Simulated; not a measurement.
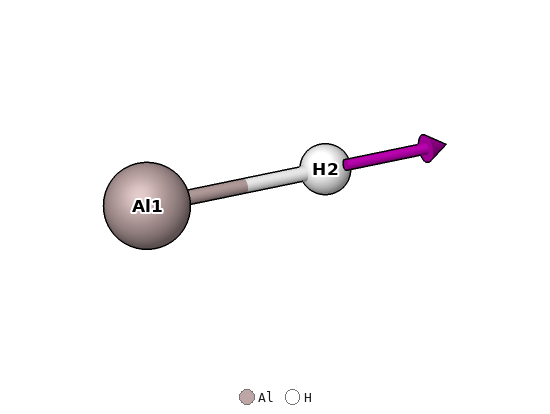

The arrows show one normal mode. Harmonic vibrations computed with RKS PBE0-D4/def2-TZVP at a stationary point of the same level.

Question: Describe the motion.

Answer: Mostly Al–H stretching.

Question: At what wavenumber does it lie?

Answer: 1646 cm⁻¹; it is mode 1 of 1 counted from the lowest.

Cost: the PBE0-D4/def2-TZVP vibrational analysis behind this (2 atoms in its input) needed 2.7 s (wall time) on 2 threads of Intel Xeon Platinum 8488C. The host was shared, so the time is rough. The program was a development build.
